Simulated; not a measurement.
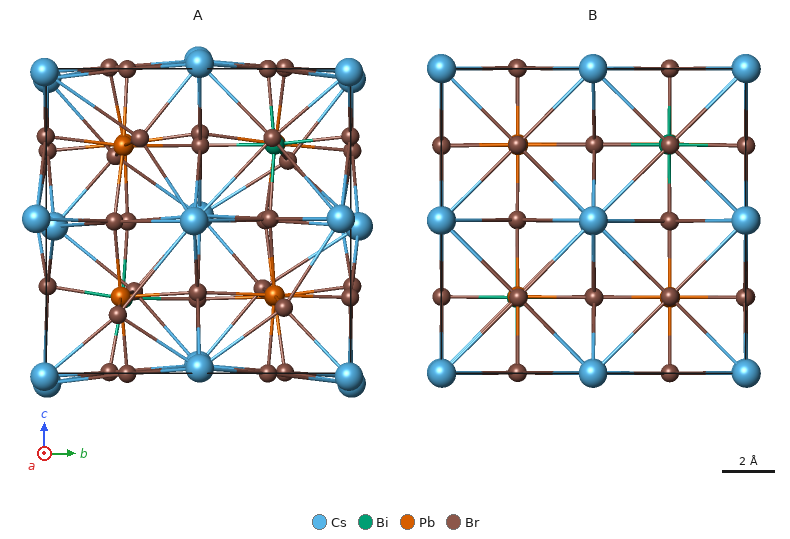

Two geometries of a defect cell of composition Cs₈Bi₂Pb₆Br₂₄, drawn at one scale. One is the start of a relaxation, the other its converged end. The picture is a ball-and-stick view of the cell of the calculation, seen along the a axis.

Theory: DFT, PBEsol, PAW, plane waves. Set-up: plane-wave cutoff 420 eV; k-point mesh 1 × 1 × 1; mesh shifted by (0.25, 0.25, 0.25); no spin polarisation; atoms relaxed in a fixed cell; force threshold 0.03 eV/Å; at most 80 steps.

Which geometry has the lower energy?

Structure A is the relaxed one. The atoms of the start lie slightly off their symmetric places, so part of the fall in energy undoes that. The atom that moves furthest is a Br atom (0.81 Å roughly along [0 1 −1]). Largest moves by element: Br 0.81 Å, Cs 0.51 Å, Pb 0.12 Å, Bi 0.08 Å. The lattice vectors keep their values. Among the contacts that change: Br–Cs 4.174 → 5.187 Å, Br–Cs 4.198 → 5.176 Å, Br–Cs 4.153 → 5.119 Å, Br–Cs 4.137 → 5.100 Å. Among the angles between lasting bonds that change: Bi–Br–Pb 179.5° → 148.6°, Bi–Br–Pb 178.6° → 151.3°, Bi–Br–Pb 178.5° → 153.4°. After 16 geometry steps the energy has fallen by 0.771 eV per cell of the calculation. Largest force component: 0.3 eV/Å at the start, 0.021 eV/Å at the end. The forces were under the threshold at step 6, but the run went on from there. Cost: 28 s on 1 × NVIDIA H100 80GB HBM3 with 4 threads of AMD EPYC 7R13 Processor, peak memory 1.5 GiB.
